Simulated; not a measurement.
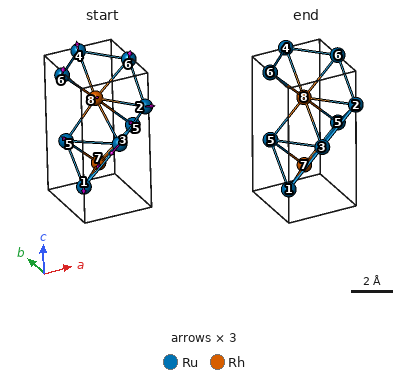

The structure of a crystal of Ru₃Rh (a generated structure, set up in P1) (coarse preliminary run) before (left) and after (right) a relaxation, at one scale. The purple arrows give the displacements (the part carried along by the change of the cell is left out), 3 times their true length.

Style: ball-and-stick. Shown: the cell of the calculation, from a free direction.

Method: DFT PBE, scalar-relativistic, plane waves, PAW. Settings: plane-wave cutoff 420 eV; k-point mesh 6 × 6 × 4; occupations gaussian; smearing width 0.2 eV; no spin polarisation; cell and atoms relaxed; force threshold 0.025 eV/Å; at most 60 steps.

Q: Describe what moved and what it gained.

A: The run was cut off at its time limit before the relaxation converged, so the last structure is only a point on the way. Over 2 geometry steps the energy falls by 273 meV per atom. The largest force component goes from 4.2 to 0.018 eV/Å. The pressure goes from 20.20 to 0.78 GPa. Ru3 moves most relative to the cell: 0.30 Å roughly along [−3 −2 −1]. By element the largest moves are Ru 0.30 Å, Rh 0.19 Å. The volume changes by +1.7 %, with a 3.762 → 3.812 Å (+1.3 %), b 3.837 → 3.814 Å (−0.6 %), c 7.546 → 7.611 Å (+0.9 %), α 87.6° → 89.9°, β 91.7° → 90.1°, γ 90.4° → 89.9°. Among the contacts that change: Ru2–Ru3 2.274 → 2.689 Å, Ru3–Ru5 2.341 → 2.696 Å, Ru3–Ru5 (another image) 3.021 → 2.701 Å, Ru4–Rh7 3.000 → 2.695 Å. Within 0.06 Å the space group is P1 at the start and Pm-3m at the end; at a tighter tolerance small leftover displacements or strains of the cell lower it.

Timing: the PBE cell relaxation behind this (8 atoms in its input) was stopped at its time limit after 2.7 min of wall time on one thread of Intel Xeon Platinum 8259CL (Skylake/Cascade Lake), with a peak memory of 0.76 GiB. Command: `dft run input.yaml --threads 1 --pin off --max-ram 2560MiB --backend cpu --events-out ev --progress --plain --runs-dir out`. The host was shared with other jobs. The program was a development build.
